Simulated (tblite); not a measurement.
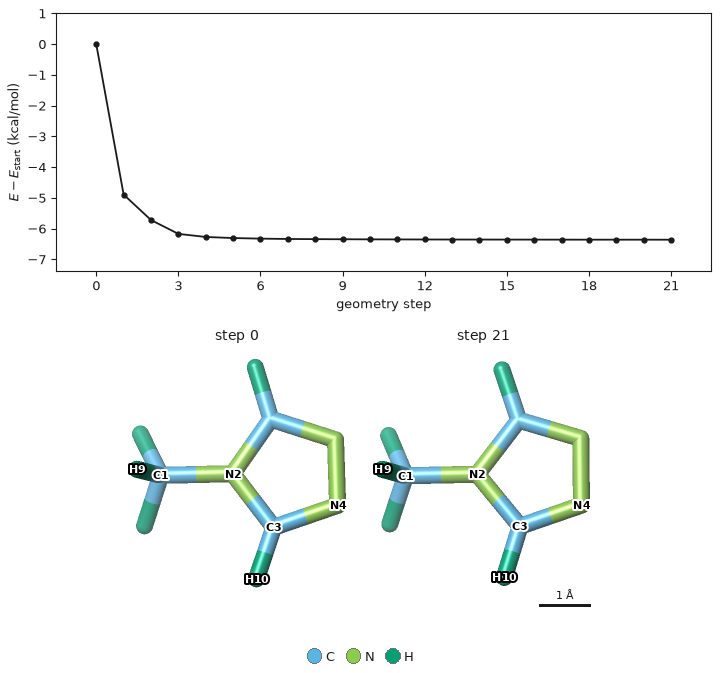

First and last geometry of a relaxation of C₃H₅N₃, with the history of the run. Style: stick. Shown face on.

Computed with tblite, GFN2-xTB geometry optimisation, gas phase. 

Q: What do the curves and the structures tell?

A: It converged. The atom that moves furthest after the best rigid fit is an H atom (0.054 Å). By element the largest moves are H 0.054 Å, C 0.045 Å, N 0.043 Å. Among the contacts that change: C–N 1.366 → 1.298 Å, C–N 1.331 → 1.362 Å, N–N 1.317 → 1.341 Å, C–H 1.116 → 1.093 Å. Among the angles between lasting bonds that change: C–N–C 107.8° → 103.2°, N–C–H 128.2° → 123.8°, N–C–N 106.7° → 110.6°. Over 21 geometry steps the energy falls by 6.36 kcal/mol.

Time and hardware: the GFN2-xTB geometry optimisation behind this (11 atoms in its input) took 0.06 s on one thread of Arm Neoverse V2, with a peak memory of 0.18 GiB. The host was shared with other jobs.
